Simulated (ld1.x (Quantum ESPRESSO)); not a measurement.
# Vanadium: generating and testing a PAW potential

Do these settings give a usable potential? It is generated, then checked for transferability, scattering, ghosts and hardness.

The numbers are computed with ld1.x (Quantum ESPRESSO) 7.5 (PBEsol, scalar-relativistic, spin-unpolarised reference atom).

## (1) The atom and the settings

Typed settings, in words:

| Item | Value |
| --- | --- |
| element | vanadium (V, Z = 23) |
| type | PAW |
| frozen core | [Ne] |
| valence charge | 13 |
| reference configuration | 3s2 3p6 3d3 4s2 4p0 |
| partial waves | 3s (bound): rcut 1.25, rcutus 1.35 bohr; 4s (bound): rcut 1.25, rcutus 1.35 bohr; 3p (bound): rcut 1.40, rcutus 1.75 bohr; 4p (bound, empty): rcut 1.40, rcutus 1.75 bohr; 3d (bound): rcut 1.80, rcutus 1.95 bohr; 3d channel at 2.15 Ry: rcut 1.80, rcutus 1.95 bohr |
| local potential | all-electron potential smoothed inside 1.15 bohr (lloc = -1) |
| core correction | Bessel-smoothed model core, default radius (core density twice the valence density) |
| augmentation charge | BESSEL, radius 1.35 bohr |

The nodes and maxima of the atom's own shells, from an earlier all-electron run, set the scale for the radii.

All-electron outer shells of the reference configuration (PBEsol, scalar-relativistic, ld1.x):

| shell | level (eV) | outermost node (bohr) | outermost maximum (bohr) |
| --- | --- | --- | --- |
| 2s | -601.89 | 0.09 | 0.26 |
| 2p | -502.79 | – | 0.21 |
| 3s | -70.03 | 0.38 | 0.82 |
| 3p | -43.95 | 0.35 | 0.84 |
| 3d | -5.18 | – | 0.90 |
| 4s | -4.72 | 1.17 | 2.76 |
| 4p | -1.43 | 1.30 | 3.63 |

## (2) The generation run

Input file V.in:

```
 &input
   title='V', zed=23., rel=1, dft='PBESOL', iswitch=3,
   config='[Ar] 3d3 4s2 4p0',
   nld=3, rlderiv=2.15, eminld=-7.0, emaxld=5.0, deld=0.02
 /
 &inputp
   pseudotype=3, lpaw=.true., tm=.true., lloc=-1, rcloc=1.15,
   nlcc=.true., new_core_ps=.true.,
   which_augfun='BESSEL', rmatch_augfun=1.35,
   file_pseudopw='V.UPF', file_wfcaegen='ae.wfc', file_wfcncgen='nc.wfc', file_beta='beta', file_chi='chi', file_wfcusgen='us.wfc'
 /
6
3S  1  0   2.00   0.00  1.25  1.35  0.0
4S  2  0   2.00   0.00  1.25  1.35  0.0
3P  2  1   6.00   0.00  1.40  1.75  0.0
4P  3  1   0.00   0.00  1.40  1.75  0.0
3D  3  2   3.00   0.00  1.80  1.95  0.0
3D  3  2   0.00   2.15  1.80  1.95  0.0
 &test
   configts(1)='3s2 3p6 3d3 4s2 4p0'
 /
```

Started as:

```sh
$ ld1.x < V.in > V.out
```

What the program wrote to V.out (without the banner and most projector matrices):

```text
     Program LD1 v.7.5
     --------------------------- All-electron run ----------------------------

     V
     scalar relativistic calculation

     atomic number is 23.00
     dft =PBESOL   lsd =0 sic =0 latt =0  beta=0.20 tr2=1.0E-14
     Exchange-correlation= PBESOL
                           (   1   4  10   8   0   0   0)
     mesh =1181 r(mesh) = 100.93793 a.u. xmin = -7.00 dx = 0.01250
     1 Ry =  13.60569312 eV, c = 137.03599908

     n l     nl                  e(Ry)          e(Ha)          e(eV)
     1 0     1S 1( 2.00)      -393.8337      -196.9169     -5358.3810
     2 0     2S 1( 2.00)       -44.2380       -22.1190      -601.8891
     2 1     2P 1( 6.00)       -36.9544       -18.4772      -502.7899
     3 0     3S 1( 2.00)        -5.1474        -2.5737       -70.0346
     3 1     3P 1( 6.00)        -3.2300        -1.6150       -43.9468
     3 2     3D 1( 3.00)        -0.3810        -0.1905        -5.1837
     4 0     4S 1( 2.00)        -0.3466        -0.1733        -4.7157
     4 1     4P 1( 0.00)        -0.1048        -0.0524        -1.4254

     final scf error:  4.9E-15 reached in  28 iterations

     Etot =   -1895.971570 Ry,    -947.985785 Ha,  -25796.007356 eV

     Ekin =    1913.287696 Ry,     956.643848 Ha,   26031.605244 eV
     Encl =   -4514.877961 Ry,   -2257.438980 Ha,  -61428.044020 eV
     Eh   =     793.754128 Ry,     396.877064 Ha,   10799.575083 eV
     Exc  =     -88.135434 Ry,     -44.067717 Ha,   -1199.143662 eV

     normalization and overlap integrals

     s(1S/1S) =  1.000000  <r> =   0.0665  <r2> =    0.0059  r(max) =   0.0435
     s(2S/2S) =  1.000000  <r> =   0.3085  <r2> =    0.1125  r(max) =   0.2565
     s(2P/2P) =  1.000000  <r> =   0.2743  <r2> =    0.0927  r(max) =   0.2074
     s(3S/3S) =  1.000000  <r> =   0.9493  <r2> =    1.0402  r(max) =   0.8204
     s(3P/3P) =  1.000000  <r> =   1.0173  <r2> =    1.2210  r(max) =   0.8411
     s(3D/3D) =  1.000000  <r> =   1.4493  <r2> =    2.8542  r(max) =   0.8954
     s(4S/4S) =  1.000000  <r> =   3.3373  <r2> =   12.8724  r(max) =   2.7580
     s(4P/4P) =  1.000000  <r> =   4.6680  <r2> =   25.8837  r(max) =   3.6310

     ------------------------ End of All-electron run ------------------------

     --------------------- Generating PAW atomic setup --------------------

      Generating local potential from pseudized AE potential:
      Matching radius rcloc =   1.1500

      Local pseudo, rcloc= 1.150 Estimated cut-off energy=    18.62 Ry

      Computing core charge for nlcc:

       r > 0.48 : true rho core
      Core charge pseudized with two Bessel functions
      Integrated core pseudo-charge :   6.55
      Wfc-us  3S rcutus= 1.336  Estimated cut-off energy=    29.12 Ry
      Wfc-us  4S rcutus= 1.336  Estimated cut-off energy=    55.09 Ry
      Wfc-us  3P rcutus= 1.759  Estimated cut-off energy=    27.45 Ry
      Wfc-us  4P rcutus= 1.759  Estimated cut-off energy=    51.76 Ry
      Wfc-us  3D rcutus= 1.944  Estimated cut-off energy=    30.67 Ry
      Wfc-us  3D rcutus= 1.944  Estimated cut-off energy=    26.26 Ry

     Required augmentation: BESSEL   radius:    1.350000
     Suggested rho cutoff for augmentation:  54.27 Ry

     Estimated PAW energy = -211.342320 Ryd

     The PAW screened D coefficients
    10.01120     2.99198     0.00000     0.00000     0.00000     0.00000
     2.99198     0.88061     0.00000     0.00000     0.00000     0.00000
     0.00000     0.00000    -0.96801     0.63511     0.00000     0.00000
     0.00000     0.00000     0.63511     0.20524     0.00000     0.00000
     0.00000     0.00000     0.00000     0.00000    -0.63221    -0.04166
     0.00000     0.00000     0.00000     0.00000    -0.04166     0.44402

     The PAW descreened D coefficients (US)
     4.16452     1.09744     0.00000     0.00000     0.00000     0.00000
     1.09744     0.26339     0.00000     0.00000     0.00000     0.00000
     0.00000     0.00000     4.48384    -0.46346     0.00000     0.00000
     0.00000     0.00000    -0.46346    -0.87091     0.00000     0.00000
     0.00000     0.00000     0.00000     0.00000     5.65894     4.60697
     0.00000     0.00000     0.00000     0.00000     4.60697     3.25705

     ------------------- End of pseudopotential generation -------------------

     [... the all-electron block is printed once more ...]


     Computing logarithmic derivative in   2.16144
     Computing logarithmic derivative in   2.16144
     Computing the partial wave expansion
     R is outside the sphere for l=    0 j= 0.00
     R is outside the sphere for l=    0 j= 0.00
     R is outside the sphere for l=    1 j= 0.00
     R is outside the sphere for l=    1 j= 0.00
     R is outside the sphere for l=    2 j= 0.00
     R is outside the sphere for l=    2 j= 0.00

     ---------------------- Testing the pseudopotential ----------------------

     V
     scalar relativistic calculation

     atomic number is 23.00   valence charge is 13.00
     dft = SLA  PW   PSX  PSC   lsd =0 sic =0 latt =0  beta=0.20 tr2=1.0E-14
     mesh =1181 r(mesh) = 100.93793 xmin = -7.00 dx = 0.01250

     n l     nl             e AE (Ry)        e PS (Ry)    De AE-PS (Ry)
     1 0     3S   1( 2.00)       -5.14744       -5.14745        0.00001
     2 1     3P   1( 6.00)       -3.23003       -3.23003       -0.00000
     3 2     3D   1( 3.00)       -0.38100       -0.38100       -0.00000
     2 0     4S   1( 2.00)       -0.34660       -0.34659       -0.00000
     3 1     4P   1( 0.00)       -0.10476       -0.10476       -0.00000

     eps = 2.9E-15  iter =  7

     Etot =   -1895.971570 Ry,    -947.985785 Ha,  -25796.007356 eV
     Etotps =  -211.342303 Ry,    -105.671151 Ha,   -2875.458515 eV

     Ekin =     166.518171 Ry,      83.259086 Ha,    2265.595135 eV
     Encl =    -406.163395 Ry,    -203.081697 Ha,   -5526.134509 eV
     Ehrt =     116.438214 Ry,      58.219107 Ha,    1584.222604 eV
     Ecxc =     -88.135293 Ry,     -44.067646 Ha,   -1199.141745 eV
     (Ecc =     -26.779525 Ry,     -13.389762 Ha,    -364.353999 eV)

     ---------------------- End of pseudopotential test ----------------------
```

Wall time 2.1 s (1 thread of Neoverse-V1, shared host). (Generation and the later configuration tests together.)

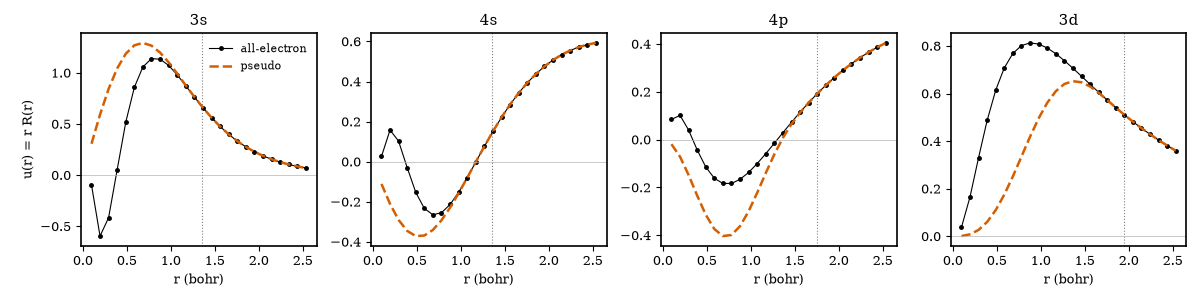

Bound waves of the atom and their pseudo partners (3s, 4s, 4p, 3d), with the matching radii dotted. The curves join 26 sampled radii, too few to resolve the innermost nodes.

## (3) Transferability test

Input file V.test.in:

```
 &input
   title='V', zed=23., rel=1, dft='PBESOL', iswitch=2,
   config='[Ar] 3d3 4s2 4p0'
 /
 &test
   file_pseudo='V.UPF', nconf=8,
   configts(1)='3s2 3p6 3d3 4s2 4p0',
   configts(2)='3s2 3p6 3d3 4s1 4p0',
   configts(3)='3s2 3p6 3d3 4s0 4p0',
   configts(4)='3s2 3p6 3d2 4s0 4p0',
   configts(5)='3s2 3p6 3d4 4s1 4p0',
   configts(6)='3s2 3p6 3d2 4s2 4p1',
   configts(7)='3s2 3p6 3d3 4s0 4p2',
   configts(8)='3s2 3p5 3d3 4s2 4p0'
 /
```

Started as:

```sh
$ ld1.x < V.test.in > V.test.out
```

V.test.out, the pseudopotential blocks:

```text
     ---------------------- Testing the pseudopotential ----------------------

     V
     scalar relativistic calculation

     atomic number is 23.00   valence charge is 13.00
     dft =SLA  PW   PSX  PSC   lsd =0 sic =0 latt =0  beta=0.20 tr2=1.0E-14
     mesh =1181 r(mesh) = 100.93793 xmin = -7.00 dx = 0.01250

     n l     nl             e AE (Ry)        e PS (Ry)    De AE-PS (Ry)
     1 0     3S   1( 2.00)       -5.14744       -5.14745        0.00001
     2 1     3P   1( 6.00)       -3.23003       -3.23003       -0.00000
     3 2     3D   1( 3.00)       -0.38100       -0.38100       -0.00000
     2 0     4S   1( 2.00)       -0.34660       -0.34659       -0.00000
     3 1     4P   1( 0.00)       -0.10476       -0.10476       -0.00000

     eps = 2.6E-15  iter =  7

     Etot =   -1895.971570 Ry,    -947.985785 Ha,  -25796.007356 eV
     Etotps =  -211.342303 Ry,    -105.671151 Ha,   -2875.458515 eV

     Ekin =     166.518171 Ry,      83.259086 Ha,    2265.595135 eV
     Encl =    -406.163395 Ry,    -203.081697 Ha,   -5526.134509 eV
     Ehrt =     116.438214 Ry,      58.219107 Ha,    1584.222604 eV
     Ecxc =     -88.135293 Ry,     -44.067646 Ha,   -1199.141745 eV
     (Ecc =     -26.779525 Ry,     -13.389762 Ha,    -364.353999 eV)

     ---------------------- End of pseudopotential test ----------------------

     ---------------------- Testing the pseudopotential ----------------------

     V
     [...]
     n l     nl             e AE (Ry)        e PS (Ry)    De AE-PS (Ry)
     1 0     3S   1( 2.00)       -5.70658       -5.70719        0.00061
     2 1     3P   1( 6.00)       -3.78986       -3.79081        0.00095
     3 2     3D   1( 3.00)       -0.93007       -0.93043        0.00036
     2 0     4S   1( 1.00)       -0.80127       -0.80116       -0.00011
     3 1     4P   1( 0.00)       -0.50029       -0.50037        0.00008

     eps = 9.2E-15  iter = 12

     Etot =   -1895.401986 Ry,    -947.700993 Ha,  -25788.257764 eV
     Etotps =  -210.772720 Ry,    -105.386360 Ha,   -2867.708948 eV
     dEtot_ae =       0.569584 Ry
     dEtot_ps =       0.569583 Ry,   Delta E=       0.000002 Ry

     [...]
     ---------------------- End of pseudopotential test ----------------------

     ---------------------- Testing the pseudopotential ----------------------

     V
     [...]
     n l     nl             e AE (Ry)        e PS (Ry)    De AE-PS (Ry)
     1 0     3S   1( 2.00)       -6.35983       -6.36142        0.00158
     2 1     3P   1( 6.00)       -4.44263       -4.44490        0.00227
     3 2     3D   1( 3.00)       -1.56314       -1.56415        0.00102
     2 0     4S   1( 0.00)       -1.29150       -1.29130       -0.00020
     3 1     4P   1( 0.00)       -0.93631       -0.93693        0.00062

     eps = 1.4E-15  iter = 17

     Etot =   -1894.358087 Ry,    -947.179044 Ha,  -25774.054802 eV
     Etotps =  -209.728916 Ry,    -104.864458 Ha,   -2853.507277 eV
     dEtot_ae =       1.613483 Ry
     dEtot_ps =       1.613386 Ry,   Delta E=       0.000097 Ry

     [...]
     ---------------------- End of pseudopotential test ----------------------

     ---------------------- Testing the pseudopotential ----------------------

     V
     [...]
     n l     nl             e AE (Ry)        e PS (Ry)    De AE-PS (Ry)
     1 0     3S   1( 2.00)       -7.61131       -7.60160       -0.00971  !
     2 1     3P   1( 6.00)       -5.67140       -5.66021       -0.01119  !
     3 2     3D   1( 2.00)       -2.71285       -2.70565       -0.00719  !
     2 0     4S   1( 0.00)       -2.01921       -2.02065        0.00144
     3 1     4P   1( 0.00)       -1.58483       -1.59247        0.00765  !

     eps = 8.3E-15  iter = 18

     Etot =   -1892.237664 Ry,    -946.118832 Ha,  -25745.204971 eV
     Etotps =  -207.610955 Ry,    -103.805478 Ha,   -2824.690945 eV
     dEtot_ae =       3.733906 Ry
     dEtot_ps =       3.731348 Ry,   Delta E=       0.002559 Ry

     [...]
     ---------------------- End of pseudopotential test ----------------------

     ---------------------- Testing the pseudopotential ----------------------

     V
     [...]
     n l     nl             e AE (Ry)        e PS (Ry)    De AE-PS (Ry)
     1 0     3S   1( 2.00)       -4.87826       -4.88133        0.00307
     2 1     3P   1( 6.00)       -2.97185       -2.97596        0.00412
     3 2     3D   1( 4.00)       -0.17940       -0.18030        0.00089
     2 0     4S   1( 1.00)       -0.28537       -0.28463       -0.00074
     3 1     4P   1( 0.00)       -0.07520       -0.07505       -0.00015

     eps = 1.5E-15  iter = 14

     Etot =   -1895.928879 Ry,    -947.964439 Ha,  -25795.426508 eV
     Etotps =  -211.300620 Ry,    -105.650310 Ha,   -2874.891399 eV
     dEtot_ae =       0.042692 Ry
     dEtot_ps =       0.041682 Ry,   Delta E=       0.001009 Ry

     [...]
     ---------------------- End of pseudopotential test ----------------------

     ---------------------- Testing the pseudopotential ----------------------

     V
     [...]
     n l     nl             e AE (Ry)        e PS (Ry)    De AE-PS (Ry)
     1 0     3S   1( 2.00)       -5.63345       -5.62044       -0.01301  !
     2 1     3P   1( 6.00)       -3.69890       -3.68511       -0.01379  !
     3 2     3D   1( 2.00)       -0.78132       -0.77223       -0.00909  !
     2 0     4S   1( 2.00)       -0.48245       -0.48191       -0.00054
     3 1     4P   1( 1.00)       -0.19014       -0.19009       -0.00006

     eps = 4.5E-15  iter = 18

     Etot =   -1895.545078 Ry,    -947.772539 Ha,  -25790.204636 eV
     Etotps =  -210.919251 Ry,    -105.459626 Ha,   -2869.702604 eV
     dEtot_ae =       0.426492 Ry
     dEtot_ps =       0.423052 Ry,   Delta E=       0.003440 Ry

     [...]
     ---------------------- End of pseudopotential test ----------------------

     ---------------------- Testing the pseudopotential ----------------------

     V
     [...]
     n l     nl             e AE (Ry)        e PS (Ry)    De AE-PS (Ry)
     1 0     3S   1( 2.00)       -5.34656       -5.34691        0.00035
     2 1     3P   1( 6.00)       -3.42904       -3.43019        0.00115
     3 2     3D   1( 3.00)       -0.56595       -0.56617        0.00022
     2 0     4S   1( 0.00)       -0.45695       -0.45655       -0.00040
     3 1     4P   1( 2.00)       -0.19409       -0.19403       -0.00006

     eps = 5.8E-16  iter = 17

     Etot =   -1895.466027 Ry,    -947.733014 Ha,  -25789.129093 eV
     Etotps =  -210.837022 Ry,    -105.418511 Ha,   -2868.583818 eV
     dEtot_ae =       0.505543 Ry
     dEtot_ps =       0.505281 Ry,   Delta E=       0.000262 Ry

     [...]
     ---------------------- End of pseudopotential test ----------------------

     ---------------------- Testing the pseudopotential ----------------------

     V
     [...]
     n l     nl             e AE (Ry)        e PS (Ry)    De AE-PS (Ry)
     1 0     3S   1( 2.00)       -6.22617       -6.20937       -0.01680  !
     2 1     3P   1( 5.00)       -4.28842       -4.26967       -0.01875  !
     3 2     3D   1( 3.00)       -1.34928       -1.33681       -0.01247  !
     2 0     4S   1( 2.00)       -0.93279       -0.93302        0.00024
     3 1     4P   1( 0.00)       -0.59097       -0.59188        0.00091

     eps = 1.8E-15  iter = 19

     Etot =   -1892.233853 Ry,    -946.116926 Ha,  -25745.153119 eV
     Etotps =  -207.612417 Ry,    -103.806208 Ha,   -2824.710829 eV
     dEtot_ae =       3.737717 Ry
     dEtot_ps =       3.729886 Ry,   Delta E=       0.007831 Ry

     [...]
     ---------------------- End of pseudopotential test ----------------------
```

The tests as a table, with energies relative to 3s2 3p6 3d3 4s2 4p0.

| valence configuration | charge | ΔE all-electron (eV) | error AE − PS (meV) |
| --- | --- | --- | --- |
| 3s2 3p6 3d3 4s1 4p0 | +1 | 7.750 | 0.0 |
| 3s2 3p6 3d3 4s0 4p0 | +2 | 21.953 | +1.3 |
| 3s2 3p6 3d2 4s0 4p0 | +3 | 50.802 | +35 |
| 3s2 3p6 3d4 4s1 4p0 | 0 | 0.581 | +14 |
| 3s2 3p6 3d2 4s2 4p1 | 0 | 5.803 | +47 |
| 3s2 3p6 3d3 4s0 4p2 | 0 | 6.878 | +3.6 |
| 3s2 3p5 3d3 4s2 4p0 | +1 | 50.854 | +107 |

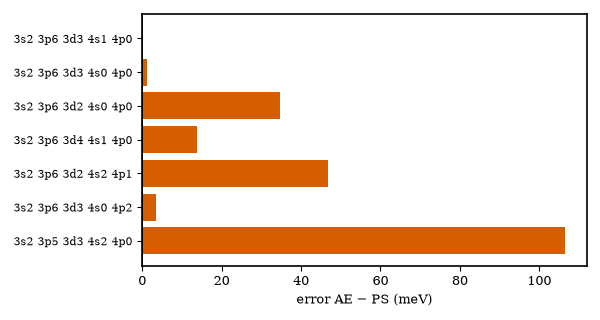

Error of the potential in each test configuration.

## (4) Does it scatter like the atom?

Taken from the files of the generation run. The phase is arctan(r·u′/u) with u = r·R, unwrapped, with energies in Ry. A pole is an energy at which the radial function vanishes at the test radius. The pseudo phase is shifted by a multiple of π to meet the all-electron one at the reference energy. Levels narrower than the energy grid can be missing from the poles. Left out: p, where the overlap operator is not positive , so their phases aren't trusted. The last column is the largest difference on the grid between −1 and +1 Ry.

| channel | radius (bohr) | reference (Ry) | poles AE | poles PS | window around the reference with phases within 0.05 rad (Ry) | largest difference near zero (rad) |
| --- | --- | --- | --- | --- | --- | --- |
| s | 2.16 | -0.35 | -5.05, 4.63 | -5.05, 4.18 | the whole range | 0.006 |
| d | 2.16 | -0.38 | 0.12 | 0.12 | the whole range | 0.002 |

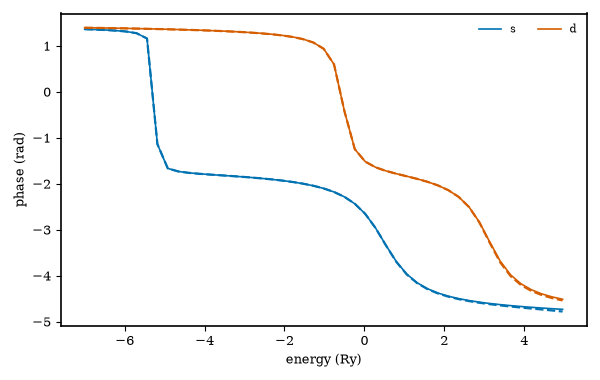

All-electron (solid) and pseudo (dashed) phases against energy.

## (5) Plane-wave convergence, by spherical Bessel functions

A separate test, outside the generator: the pseudo-atom's Hamiltonian at the reference potential is diagonalised in spherical Bessel functions j_l(qr) that vanish at 20 bohr, with q² up to the cutoff.

No cutoffs are read. The overlap operator is not positive in p (lowest eigenvalue -0.955), so the test is not defined there. The ghost test is not conclusive.

## (6) What came out

```
                                                quantity                              value
                                                 cutoffs                     not determined
                                            bound ghosts                     not determined
                            largest test error (AE − PS)  +107 meV, for 3s2 3p5 3d3 4s2 4p0
largest phase difference near zero energy, channels read                          0.006 rad
         lowest eigenvalue of the overlap (Bessel basis)                         -0.955 (p)
```

What this shows: The overlap operator is not positive definite in p, so a plane-wave run would break down once the basis is large enough. By total energies transferability is fair for so large an energy: the largest error is 107 meV on 50.9 eV, for 3s2 3p5 3d3 4s2 4p0. That test lies far up in energy; among those under 40 eV, nearer to bonding, the largest error is 47 meV. No cutoffs are read. Ghosts could not be judged. Near zero energy the phases of the channels with partial waves that could be evaluated agree within 0.006 rad. All of this concerns the isolated atom, not yet a solid.
